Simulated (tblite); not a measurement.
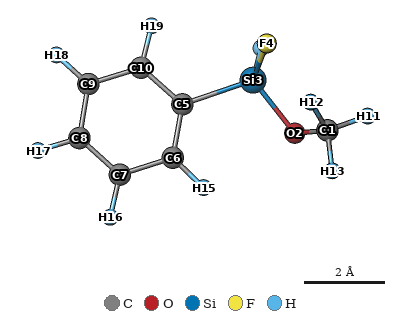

C₇H₉FOSi, before the relaxation. The picture is a ball-and-stick view, seen at a tilt.

Method: GFN2-xTB geometry optimisation, gas phase (tblite).

```xyz
19

C     3.2709    0.4409    0.5669
O     2.2890   -0.4960    0.8941
Si    1.3872   -0.8139   -0.5007
F     2.0183    0.1276   -1.7714
C    -0.3985   -0.3246   -0.2075
C    -0.7288    0.3495    0.9426
C    -2.0630    0.7069    1.1326
C    -2.9953    0.3800    0.1814
C    -2.6807   -0.3017   -0.9869
C    -1.3522   -0.6475   -1.1647
H     4.2479   -0.0908    0.4764
H     3.0355    0.9360   -0.3973
H     3.3647    1.2152    1.3779
H     1.4737   -2.2429   -0.8223
H    -0.0220    0.6276    1.7096
H    -2.3780    1.2394    2.0509
H    -4.0400    0.6451    0.3139
H    -3.4175   -0.5636   -1.7424
H    -1.0209   -1.1780   -2.0604
```

### Predict the outcome.

The atom that moves furthest after the best rigid fit is H12 (0.94 Å). Largest moves by element: H 0.94 Å, O 0.82 Å, F 0.44 Å, C 0.30 Å, Si 0.22 Å. Near-neighbour distances that change, for instance: Si3–F4 1.703 → 1.621 Å, O2–Si3 1.691 → 1.612 Å, C1–H13 1.125 → 1.090 Å, C7–H16 1.107 → 1.081 Å. Among the angles between lasting bonds that change: C1–O2–Si3 107.9° → 128.8°, F4–Si3–H14 110.7° → 102.0°, C5–Si3–H14 110.2° → 116.1°. Among other motions, torsion angles change about O2–Si3 by about 55°, C1–O2 by about 35°. Over 113 geometry steps the energy falls by 17.9 kcal/mol. The run took 1.7 s on 1 thread of Arm Neoverse N1, on a shared host.

Step by step:

```tsv
step	E − E(0), kcal/mol
0	0.00
1	-5.05
2	-8.19
3	-9.86
4	-11.27
5	-12.26
6	-13.39
7	-14.07
8	-14.62
9	-14.96
10	-15.20
15	-16.02
21	-16.28
26	-16.42
32	-16.60
37	-16.90
43	-17.20
48	-17.35
53	-17.49
59	-17.63
64	-17.71
70	-17.81
75	-17.86
80	-17.89
86	-17.90
91	-17.91
97	-17.91
102	-17.92
108	-17.94
113	-17.94
```

Final geometry:

```xyz
19

C     3.5687    0.4084    0.6079
O     2.1841    0.2187    0.5151
Si    1.3491   -0.6096   -0.5868
F     1.7475   -0.0651   -2.0605
C    -0.4524   -0.2358   -0.2351
C    -0.8784    0.3879    0.9344
C    -2.2193    0.6458    1.1556
C    -3.1620    0.2792    0.2101
C    -2.7563   -0.3485   -0.9559
C    -1.4148   -0.6043   -1.1713
H     4.0697   -0.5365    0.8279
H     3.9680    0.8089   -0.3255
H     3.7563    1.1147    1.4167
H     1.7063   -2.0194   -0.6788
H    -0.1449    0.6763    1.6721
H    -2.5318    1.1344    2.0674
H    -4.2094    0.4830    0.3800
H    -3.4876   -0.6377   -1.6968
H    -1.1024   -1.0913   -2.0836
```

After the run, drawn alike:

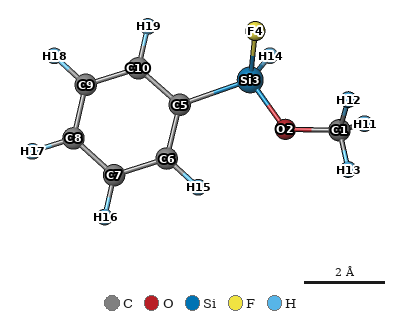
